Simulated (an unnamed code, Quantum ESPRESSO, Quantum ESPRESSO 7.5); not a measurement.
**Work function of Al(100), 5 layers, one monolayer of Ni on bridge sites**

How much energy does it take to lift an electron out of Al(100), 5 layers, one monolayer of Ni on bridge sites, and how far do the settings matter?

Method: plane-wave DFT, PBE, GBRV ultrasoft pseudopotentials (geometry and cross-check by the unnamed code with PAW datasets; geometry under PBE), in Quantum ESPRESSO 7.5.

## Step 1: The starting structure

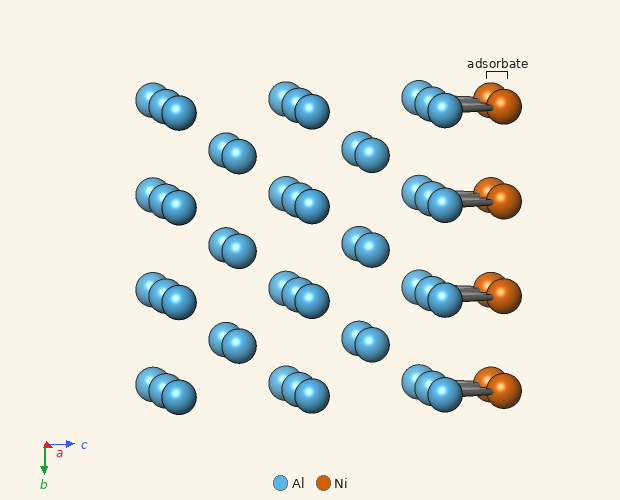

Start, viewed from the side, with the c axis across the page; aluminium blue, nickel orange. 2×3×1 cells are drawn. Some periodic images of atoms are drawn too.

The cell holds 6 atoms: 5 Al and 1 Ni. Cell: a = 2.864 Å, b = 2.864 Å, c = 27.100 Å, α = 90.0°, β = 90.0°, γ = 90.0°. It derives from Al. Vacuum lies along c.

This run has no spin polarisation, although Ni can carry a moment. A spin-polarised state was not tried and may lie lower.

## Step 2: Relaxation with the unnamed code

The geometry comes first, from a plane-wave PAW code, so that the later runs on this slab share one structure.

Contents of input.yaml:

```yaml
crystal:
  lattice:
    - [2.8637824638, 0.0, 0.0]
    - [0.0, 2.8637824638, 0.0]
    - [0.0, 0.0, 27.1]
  atoms:
    - { symbol: Al, position: [0.0, 0.0, 0.3062730627] }
    - { symbol: Al, position: [0.5, 0.5, 0.38099631] }
    - { symbol: Al, position: [0.0, 0.0, 0.4557195572] }
    - { symbol: Al, position: [0.5, 0.5, 0.5304428044] }
    - { symbol: Al, position: [0.0, 0.0, 0.6051660517] }
    - { symbol: Ni, position: [0.5, 0.0, 0.678524389] }
kpoints:
  mp_grid: { grid: [8, 8, 1] }
hamiltonian:
  xc: pbe
scf:
  occupations: { method: fermi_dirac, width: 0.1 }
  convergence: { dr2_threshold: 1.0e-08 }
efield:
  axis: 3
  dipole_correction: true
  ramp_position: 0.97
  ramp_width: 0.04
relax:
  f_tol: 0.01
  constraints: [{ sites: [0, 1, 2] }]
output:
  write_potential: true
  write_density: true
  volumetric_format: npy
```

The run is started by

```sh
> dft run input.yaml --threads 4 --pin off --max-ram 8192MiB --backend cpu --events-out ev --progress --plain --runs-dir out
```

Numbers of over 12 decimals in the logs are rounded to 6 here.

What it wrote:

```text
Engine: dft, aarch64-unknown-linux-gnu
Pseudopotentials: kind: paw
Pseudopotential: Al, paw, valence charge 3, recommended cutoff 420 eV (normal), Al.paw
Pseudopotential: Ni, paw, valence charge 18, recommended cutoff 420 eV (normal), Ni.paw
Functional definition: PBE
  parameter kappa = 0.804
  parameter beta = 0.066725
  exchange = pbe_x(kappa = kappa, mu = beta*pi^2/3)
  correlation = pbe_c(beta = beta)
Crystal: 6 atoms, lattice volume = 222.254 Å³
Basis set: ecut = 420 eV, 4343 PW (Γ), exchange–correlation on 40×40×384 points (8 copies of the dense FFT grid, shifted against one another)
Bands: 23, of which v1, the nominal top of the filled ones, is band 17 counted from 1 (16 counted from 0)
Symmetry: 4 space group operations
Space group: Pmm2 (ITA 25), of the structure as read, at distance tolerance 6.1e-5 Å
k-points: 25 of 64
Non-local potential: Al, projectors of the file, l = 0: 2, l = 1: 2, l = 2: 1
Non-local potential: Ni, projectors of the file, l = 0: 3, l = 1: 2, l = 2: 3, l = 3: 1
PAW form: soft (Blöchl's): semilocal exchange-correlation on the pseudo side does not see the compensation charge
PAW one-centre angular grid: Al, 110 points (default); XC on 64 Gauss nodes
PAW one-centre angular grid: Ni, 590 points (default); XC on 64 Gauss nodes
Initial density: superposition of atomic densities (neutral atoms: chi_scale 0, normalization atom), corrected by the library's trained network
Initial wavefunctions: pseudopotential atomic-orbital guess
Functional: x = pbe(κ = 0.804, μ = 0.219515), c = pbe(β = 0.066725)
SCF iter   1: F=—  HF=-8525.583109 eV  |F-HF|=—  |Δ(HF+E_count)|=         —  Δρ=6.24e-3  dr2=6.50e-1  ethr=1.77e-3  p=-0.019 e·Å  D=-1.54e-2 V/Å  ΔV_dip=0.42 eV  dr2_dipole=3.35e-1  V_vac-E_F(+/−)=4.46/4.04 eV  ⟨swp⟩=9.4  Hψ=3597  notcnv=0
efield: sawtooth ramp at fractional position 0.9700 (set: `efield.ramp_position`, or a place that a band, a saddle search or an elastic batch's reference lends), width 0.0400; the density the first Hamiltonian is built on has a dipole p = -0.019 e·Å; the dipole correction subtracts the counter field D = -1.54e-2 V/Å, which shifts the + side's vacuum level by +0.42 eV against the − side's; the planar-averaged density in the ramp window peaks in size at 1.2e-5 e/Å³
preconditioner: auto → LDOS  [metal: Δε(μ)=0.079 eV  Ē_g=5.310 eV  σ=0.100 eV  W_gap=0.19  n_scr=16 (ndim 8)  ℏωp=12.5 eV  f_vac=0.478  D(μ)=3.59/eV (n_scr^D=14)  β→1.0]
SCF iter   2: F=—  HF=-8525.566937 eV  |F-HF|=—  |Δ(HF+E_count)|=   1.62e-2  Δρ=2.21e-3  dr2=3.27e-2  ethr=1.77e-3  p=-0.006 e·Å  D=-4.68e-3 V/Å  ΔV_dip=0.13 eV  dr2_dipole=3.33e-3  V_vac-E_F(+/−)=4.47/4.34 eV  ⟨swp⟩=2.0  Hψ=846  notcnv=0  defer=4
SCF iter   3: F=—  HF=-8525.570742 eV  |F-HF|=—  |Δ(HF+E_count)|=   3.81e-3  Δρ=2.20e-3  dr2=1.88e-2  ethr=9.90e-5  p=-0.005 e·Å  D=-4.44e-3 V/Å  ΔV_dip=0.12 eV  dr2_dipole=5.44e-3  V_vac-E_F(+/−)=4.44/4.32 eV  ⟨swp⟩=2.8  Hψ=979  notcnv=0  defer=4
SCF iter   4: F=—  HF=-8525.570332 eV  |F-HF|=—  |Δ(HF+E_count)|=   4.11e-4  Δρ=6.11e-4  dr2=1.22e-3  ethr=5.69e-5  p=-0.006 e·Å  D=-4.88e-3 V/Å  ΔV_dip=0.13 eV  dr2_dipole=4.06e-5  V_vac-E_F(+/−)=4.46/4.33 eV  ⟨swp⟩=1.0  Hψ=589  notcnv=0  defer=4
SCF iter   5: F=—  HF=-8525.570465 eV  |F-HF|=—  |Δ(HF+E_count)|=   1.33e-4  Δρ=1.17e-4  dr2=2.78e-5  ethr=3.70e-6  p=-0.006 e·Å  D=-4.78e-3 V/Å  ΔV_dip=0.13 eV  dr2_dipole=9.00e-8  V_vac-E_F(+/−)=4.46/4.33 eV  ⟨swp⟩=1.7  Hψ=671  notcnv=0  defer=4
SCF iter   6: F=—  HF=-8525.570912 eV  |F-HF|=—  |Δ(HF+E_count)|=   4.46e-4  Δρ=8.79e-5  dr2=2.11e-5  ethr=8.41e-8  p=-0.006 e·Å  D=-4.89e-3 V/Å  ΔV_dip=0.13 eV  dr2_dipole=2.06e-6  V_vac-E_F(+/−)=4.46/4.33 eV  ⟨swp⟩=2.9  Hψ=1210  notcnv=0  defer=4
SCF iter   7: F=—  HF=-8525.570927 eV  |F-HF|=—  |Δ(HF+E_count)|=   1.53e-5  Δρ=3.99e-5  dr2=6.60e-6  ethr=6.40e-8  p=-0.006 e·Å  D=-5.04e-3 V/Å  ΔV_dip=0.14 eV  dr2_dipole=2.80e-6  V_vac-E_F(+/−)=4.47/4.33 eV  ⟨swp⟩=1.8  Hψ=654  notcnv=0  defer=4
SCF iter   8: F=—  HF=-8525.570926 eV  |F-HF|=—  |Δ(HF+E_count)|=   3.83e-7  Δρ=4.28e-5  dr2=6.03e-6  ethr=2.00e-8  p=-0.006 e·Å  D=-5.11e-3 V/Å  ΔV_dip=0.14 eV  dr2_dipole=1.93e-6  V_vac-E_F(+/−)=4.47/4.33 eV  ⟨swp⟩=1.1  Hψ=605  notcnv=0  defer=4
SCF iter   9: F=—  HF=-8525.570926 eV  |F-HF|=—  |Δ(HF+E_count)|=   3.66e-9  Δρ=1.13e-5  dr2=2.11e-7  ethr=1.83e-8  p=-0.006 e·Å  D=-5.15e-3 V/Å  ΔV_dip=0.14 eV  dr2_dipole=2.07e-8  V_vac-E_F(+/−)=4.47/4.33 eV  ⟨swp⟩=1.1  Hψ=573  notcnv=0  defer=4
SCF iter  10: F=—  HF=-8525.570926 eV  |F-HF|=—  |Δ(HF+E_count)|=   1.26e-7  Δρ=4.30e-6  dr2=4.16e-8  ethr=6.39e-10  p=-0.006 e·Å  D=-5.14e-3 V/Å  ΔV_dip=0.14 eV  dr2_dipole=5.86e-9  V_vac-E_F(+/−)=4.47/4.33 eV  ⟨swp⟩=2.0  Hψ=780  notcnv=0  defer=4
SCF iter  11: F=-8525.570926 eV  HF=-8525.570926 eV  |F-HF|=2.65e-8  |Δ(HF+E_count)|=   1.01e-7  Δρ=1.25e-6  dr2=2.40e-9  ethr=3.03e-11  p=-0.006 e·Å  D=-5.15e-3 V/Å  ΔV_dip=0.14 eV  dr2_dipole=5.37e-11  V_vac-E_F(+/−)=4.47/4.33 eV  ⟨swp⟩=8.7  Hψ=3525  notcnv=0
SCF 1 converged in 11 iterations: F = -8525.570926 eV  dr2 = 2.40e-9
  greatest PAW one-centre occupation: 1.001 electrons in one spin orbital (limit 2), on the Ni atom at site 5 (counted from 0), in its partial waves of l = 1
relax step   1: F+E_penalty+E_count = -8525.57092649 eV  Δ(F+E_penalty+E_count) = +0.000e0 eV  max|allowed force component| = 8.222e-1 eV/Å  Δτ_max = 0.0000 Å  (11 SCF iters, accepted)
Initial density: handed on by an earlier stage of this run
Initial wavefunctions: those handed on with the density
iter 1 solved again at ethr=5.26e-4 eV; its pass at ethr=3.10e-3 eV (dr2=1.74e-1 eV) is discarded
SCF iter   1: F=—  HF=-8525.646956 eV  |F-HF|=—  |Δ(HF+E_count)|=         —  Δρ=5.94e-3  dr2=1.73e-1  ethr=5.26e-4  p=-0.006 e·Å  D=-5.14e-3 V/Å  ΔV_dip=0.14 eV  dr2_dipole=2.30e-2  V_vac-E_F(+/−)=4.47/4.33 eV  ⟨swp⟩=1.1  Hψ=2459  notcnv=0  defer=3
efield: sawtooth ramp at fractional position 0.9700 (set: `efield.ramp_position`, or a place that a band, a saddle search or an elastic batch's reference lends), width 0.0400; the density the first Hamiltonian is built on has a dipole p = -0.006 e·Å; the dipole correction subtracts the counter field D = -5.14e-3 V/Å, which shifts the + side's vacuum level by +0.14 eV against the − side's; the planar-averaged density in the ramp window peaks in size at 7.8e-6 e/Å³
preconditioner: auto → LDOS  [metal: Δε(μ)=0.025 eV  Ē_g=5.386 eV  σ=0.100 eV  W_gap=0.06  n_scr=16 (ndim 8)  ℏωp=12.5 eV  f_vac=0.480  D(μ)=3.17/eV (n_scr^D=12)  β→1.0]
[...]
SCF iter   6: F=—  HF=-8525.640264 eV  |F-HF|=—  |Δ(HF+E_count)|=   4.06e-5  Δρ=2.71e-4  dr2=1.25e-4  ethr=5.73e-7  p=-0.000 e·Å  D=-3.48e-4 V/Å  ΔV_dip=0.01 eV  dr2_dipole=1.14e-5  V_vac-E_F(+/−)=4.34/4.33 eV  ⟨swp⟩=2.1  Hψ=817  notcnv=0  defer=3
SCF iter   7: F=—  HF=-8525.640259 eV  |F-HF|=—  |Δ(HF+E_count)|=   5.73e-6  Δρ=1.10e-4  dr2=1.79e-5  ethr=3.79e-7  p=-0.000 e·Å  D=-4.04e-4 V/Å  ΔV_dip=0.01 eV  dr2_dipole=2.41e-7  V_vac-E_F(+/−)=4.34/4.33 eV  ⟨swp⟩=1.1  Hψ=581  notcnv=0  defer=3
SCF iter   8: F=—  HF=-8525.640551 eV  |F-HF|=—  |Δ(HF+E_count)|=   2.92e-4  Δρ=3.11e-5  dr2=3.97e-6  ethr=5.43e-8  p=-0.001 e·Å  D=-4.53e-4 V/Å  ΔV_dip=0.01 eV  dr2_dipole=1.18e-6  V_vac-E_F(+/−)=4.34/4.33 eV  ⟨swp⟩=2.1  Hψ=778  notcnv=0  defer=3
SCF iter   9: F=—  HF=-8525.640553 eV  |F-HF|=—  |Δ(HF+E_count)|=   2.20e-6  Δρ=2.00e-5  dr2=1.17e-6  ethr=1.20e-8  p=-0.001 e·Å  D=-4.59e-4 V/Å  ΔV_dip=0.01 eV  dr2_dipole=3.10e-7  V_vac-E_F(+/−)=4.34/4.33 eV  ⟨swp⟩=1.2  Hψ=604  notcnv=0  defer=3
SCF iter  10: F=—  HF=-8525.640553 eV  |F-HF|=—  |Δ(HF+E_count)|=   4.61e-8  Δρ=5.38e-6  dr2=4.90e-8  ethr=3.54e-9  p=-0.001 e·Å  D=-4.59e-4 V/Å  ΔV_dip=0.01 eV  dr2_dipole=5.43e-9  V_vac-E_F(+/−)=4.34/4.33 eV  ⟨swp⟩=1.4  Hψ=625  notcnv=0  defer=3
SCF iter  11: F=-8525.640553 eV  HF=-8525.640553 eV  |F-HF|=3.59e-9  |Δ(HF+E_count)|=   1.06e-8  Δρ=1.29e-6  dr2=3.96e-9  ethr=3.03e-11  p=-0.001 e·Å  D=-4.59e-4 V/Å  ΔV_dip=0.01 eV  dr2_dipole=6.82e-10  V_vac-E_F(+/−)=4.34/4.33 eV  ⟨swp⟩=9.6  Hψ=3805  notcnv=0
SCF 3 converged in 11 iterations: F = -8525.640553 eV  dr2 = 3.96e-9
relax step   3: F+E_penalty+E_count = -8525.64055299 eV  Δ(F+E_penalty+E_count) = -1.792e-2 eV  max|allowed force component| = 1.032e-1 eV/Å  Δτ_max = 0.0685 Å  (11 SCF iters, accepted)
SCF iter   1: F=—  HF=-8525.641455 eV  |F-HF|=—  |Δ(HF+E_count)|=         —  Δρ=8.94e-4  dr2=3.63e-3  ethr=1.03e-4  p=-0.001 e·Å  D=-4.58e-4 V/Å  ΔV_dip=0.01 eV  dr2_dipole=6.50e-4  V_vac-E_F(+/−)=4.35/4.34 eV  ⟨swp⟩=2.2  Hψ=1332  notcnv=0  defer=4
efield: sawtooth ramp at fractional position 0.9700 (set: `efield.ramp_position`, or a place that a band, a saddle search or an elastic batch's reference lends), width 0.0400; the density the first Hamiltonian is built on has a dipole p = -0.001 e·Å; the dipole correction subtracts the counter field D = -4.58e-4 V/Å, which shifts the + side's vacuum level by +0.01 eV against the − side's; the planar-averaged density in the ramp window peaks in size at 4.8e-6 e/Å³
preconditioner: auto → LDOS  [metal: Δε(μ)=0.044 eV  Ē_g=5.428 eV  σ=0.100 eV  W_gap=0.11  n_scr=16 (ndim 8)  ℏωp=12.5 eV  f_vac=0.481  D(μ)=2.98/eV (n_scr^D=12)  β→1.0]
SCF iter   2: F=—  HF=-8525.641702 eV  |F-HF|=—  |Δ(HF+E_count)|=   2.47e-4  Δρ=1.17e-3  dr2=5.23e-3  ethr=1.10e-5  p=-0.002 e·Å  D=-1.30e-3 V/Å  ΔV_dip=0.04 eV  dr2_dipole=2.39e-10  V_vac-E_F(+/−)=4.37/4.33 eV  ⟨swp⟩=2.5  Hψ=1244  notcnv=0  defer=4
SCF iter   3: F=—  HF=-8525.640938 eV  |F-HF|=—  |Δ(HF+E_count)|=   7.64e-4  Δρ=2.26e-4  dr2=3.26e-4  ethr=1.10e-5  p=-0.001 e·Å  D=-9.83e-4 V/Å  ΔV_dip=0.03 eV  dr2_dipole=4.29e-5  V_vac-E_F(+/−)=4.36/4.33 eV  ⟨swp⟩=2.1  Hψ=743  notcnv=0  defer=4
SCF iter   4: F=—  HF=-8525.640924 eV  |F-HF|=—  |Δ(HF+E_count)|=   1.36e-5  Δρ=1.51e-4  dr2=3.61e-5  ethr=9.87e-7  p=-0.001 e·Å  D=-7.77e-4 V/Å  ΔV_dip=0.02 eV  dr2_dipole=8.88e-7  V_vac-E_F(+/−)=4.35/4.33 eV  ⟨swp⟩=2.2  Hψ=861  notcnv=0  defer=4
SCF iter   5: F=—  HF=-8525.641222 eV  |F-HF|=—  |Δ(HF+E_count)|=   2.98e-4  Δρ=3.53e-5  dr2=4.43e-6  ethr=1.09e-7  p=-0.001 e·Å  D=-8.02e-4 V/Å  ΔV_dip=0.02 eV  dr2_dipole=8.97e-7  V_vac-E_F(+/−)=4.35/4.33 eV  ⟨swp⟩=2.1  Hψ=761  notcnv=0  defer=4
SCF iter   6: F=—  HF=-8525.641227 eV  |F-HF|=—  |Δ(HF+E_count)|=   5.07e-6  Δρ=2.81e-5  dr2=1.94e-6  ethr=1.34e-8  p=-0.001 e·Å  D=-7.80e-4 V/Å  ΔV_dip=0.02 eV  dr2_dipole=3.20e-7  V_vac-E_F(+/−)=4.35/4.33 eV  ⟨swp⟩=1.8  Hψ=738  notcnv=0  defer=4
SCF iter   7: F=-8525.641227 eV  HF=-8525.641227 eV  |F-HF|=1.52e-7  |Δ(HF+E_count)|=   1.83e-7  Δρ=2.00e-6  dr2=5.18e-9  ethr=3.03e-11  p=-0.001 e·Å  D=-7.71e-4 V/Å  ΔV_dip=0.02 eV  dr2_dipole=3.58e-10  V_vac-E_F(+/−)=4.35/4.33 eV  ⟨swp⟩=9.6  Hψ=4438  notcnv=0
SCF 4 converged in 7 iterations: F = -8525.641227 eV  dr2 = 5.18e-9
relax step   4: F+E_penalty+E_count = -8525.64122723 eV  Δ(F+E_penalty+E_count) = -6.742e-4 eV  max|allowed force component| = 9.359e-3 eV/Å  Δτ_max = 0.0109 Å  (7 SCF iters, accepted)
NSCF: frozen V_eff on 25 k-points
the band table was solved once a step of the walk had ended and its energy, with any forces and stress, was formed, with the checks that follow a solve (3740 applications of the Hamiltonian). They found nothing against the state; the energy, forces and stress were not computed again (output.eigenvalues in the input reference)
WARN: The input density's exchange-correlation potential varies sharply where the density is thin. Do not read a vacuum level from v_tot or v_xc, or from such a field of the output density. On a cell that repeats whose density bears no net charge and no dipole along the vacuum's axis use v_es (v_loc + v_h of the components); under efield.dipole_correction with no amplitude use v_es + v_field, which holds any external [...]
SCF converged after 7 iterations
Free energy (F): -8525.641227 eV
Harris-Foulkes:  -8525.641227 eV  (|F-HF|=1.52e-7)
Internal energy: -8525.538939 eV  (E = F + TS)
E sigma→0 (E₀):  -8525.590083 eV
Entropy (-TS):   -0.102288 eV (-17.048 meV/atom)
Fermi energy:    1.328576 eV
Dipole field:    D = -0.000747 V/Å  (p = -0.000918 e·Å, saw-weighted, corrected)
Work function:   Φ+ = 4.3515 eV   Φ− = 4.3312 eV
Levels:          The Fermi level and band energies are counted from a zero that moves with the ramp; work functions are not
--- Per-component energies (eV) ---
  E_band       = -613.945377
  E_kinetic    = 393.556649
  E_local      = -24621.886656  (includes V_loc(G=0)·N_el)
  E_nonlocal   = 696.730584
  E_hartree    = 11862.385464
  E_xc         = -278.779615
  E_vxc        = -247.696312  (∫ρ·V_xc dr)
  E_paw        = -3974.895810  (= ΣΔE_a)
  E_vpaw       = -559.475622  (= ΣTr[D̂ρ^β])
  E_aug_tail   = 0.000487  (compensation charges beyond the density's cutoff)
  E_efield     = 0.000000  (sawtooth field / dipole correction)
  E_vefield    = 0.056484  (∫n·V_field dr)
  E_ewald      = 7397.349958
  E_smearing   = -0.102288  (= −TS)
  E_closure    = 0.000000  (closes the sum)
  Σ components = -8525.641227   (vs F -8525.641227, Δ=0.00e0)
--- Forces (eV/Å), atoms counted from 1 ---
  atom   1  Al     0.00000000     0.00000000    -0.13117482
  atom   2  Al     0.00000000     0.00000000     0.20577565
  atom   3  Al     0.00000000     0.00000000    -0.06953047
  atom   4  Al     0.00000000     0.00000000    -0.00935871
  atom   5  Al     0.00000000     0.00000000     0.00286253
  atom   6  Ni     0.00000000     0.00000000     0.00139838
  max |Σ_I F_I| component: 2.74e-5 eV/Å
--- Band table (eV; the first three rows and the last of 25) ---
  k-point 0: bands = [... 13 lower, 0.6677, 0.9551, 1.0907, 2.7634, 4.7814, 5.6089, 5.8273, 6.9008, ... 2 higher]
  k-point 1: bands = [... 13 lower, 0.4161, 1.0269, 1.3101, 3.0069, 3.7766, 4.4855, 5.1014, 5.8897, ... 2 higher]
  k-point 2: bands = [... 13 lower, 0.4449, 0.4486, 0.8782, 1.3251, 2.0821, 2.7074, 3.9301, 4.5422, ... 2 higher]
  k-point 24: bands = [... 13 lower, 0.2166, 0.8768, 1.1259, 1.2826, 1.3278, 1.3704, 2.3267, 2.6477, ... 2 higher]
--- Relaxed structure (4 steps of the walk, 4 accepted, 0 SCFs on fresh bases) ---
  F+E_penalty+E_count = -8525.64122723 eV   max|allowed force component| = 9.359e-3 eV/Å
  atoms:
    - { symbol: Al, position: [0.0, 0.0, 0.3062730627] }
    - { symbol: Al, position: [0.5, 0.5, 0.380996] }
    - { symbol: Al, position: [0.0, 0.0, 0.455720] }
    - { symbol: Al, position: [0.5, 0.5, 0.530895] }
    - { symbol: Al, position: [0.0, 0.0, 0.605843] }
    - { symbol: Ni, position: [0.5, 0.0, 0.673384] }
```

It took 11 s on 4 threads of Arm Neoverse V2, shared host; peak memory 0.51 GiB.

The steps of the relaxation:

```tsv
step	energy less that of the first step (eV)	largest force component (eV/Å)
1	0.0000	0.8222
2	-0.0517	0.4827
3	-0.0696	0.1032
4	-0.0703	0.0094
```

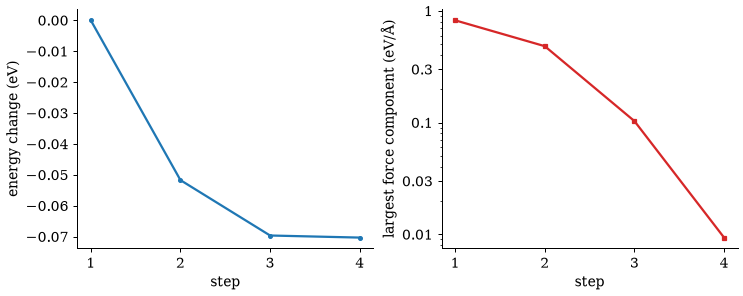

Energy and largest force along the relaxation.

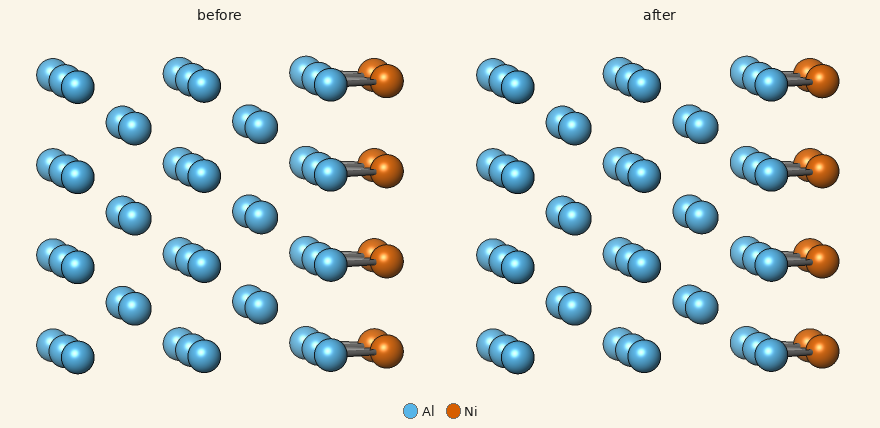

The structure before and after the relaxation, drawn at the same scale.

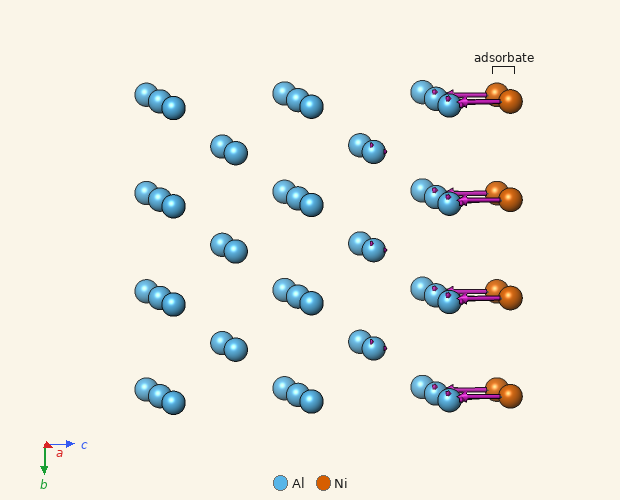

Displacements in the relaxation, exaggerated; the longest in the cell stands for 0.14 Å. 2×3×1 cells are drawn. Some periodic images of atoms are drawn too.

The atoms that moved most (Å):

```tsv
atom	dx	dy	dz	length
Ni6	0.000	0.000	-0.139	0.139
Al5	0.000	0.000	0.018	0.018
Al4	0.000	0.000	0.012	0.012
```

The relaxed structure:

```cif
data_structure
_symmetry_space_group_name_H-M 'P 1'
_symmetry_Int_Tables_number 1
_cell_length_a 2.8638
_cell_length_b 2.8638
_cell_length_c 27.1000
_cell_angle_alpha 90.000
_cell_angle_beta 90.000
_cell_angle_gamma 90.000
_cell_volume 222.25
loop_
_atom_site_label
_atom_site_type_symbol
_atom_site_fract_x
_atom_site_fract_y
_atom_site_fract_z
_atom_site_occupancy
Al1 Al 0.00000 0.00000 0.30627 1
Al2 Al 0.50000 0.50000 0.38100 1
Al3 Al 0.00000 0.00000 0.45572 1
Al4 Al 0.50000 0.50000 0.53090 1
Al5 Al 0.00000 0.00000 0.60584 1
Ni6 Ni 0.50000 0.00000 0.67338 1
```

The relaxation lowers the energy by 12 meV an atom. Held were the atoms numbered 1, 2 and 3; the forces quoted are those on the free ones.

Numbers from this step:

| Quantity | Value |
| --- | --- |
| free energy | -8525.6412 eV |
| energy at zero smearing | -8525.5901 eV |
| smearing term TS | 0.1023 eV |
| Fermi energy | 1.329 eV |
| symmetry operations | 4 |
| work function of the upper face | 4.351 eV |
| work function of the lower face | 4.331 eV |
| dipole along the normal | -9.18e-4 e·Å |

[end of part 1 of 6]

[Logs are printed without paths, hosts, clocks, repeated set-up lines and the standing remarks that a program may print on its own settings, such as how far it seeks lower states.]

[Hosts, paths, dates, database ids (printed as entryN), source tags and the programs' standing remarks are cut or masked in the printed files.]

[Maps of the electrostatic potential energy from the unnamed code leave out the sawtooth potential of an applied field or a dipole correction, so their vacuum need not be flat; planar profiles and work functions include it.]
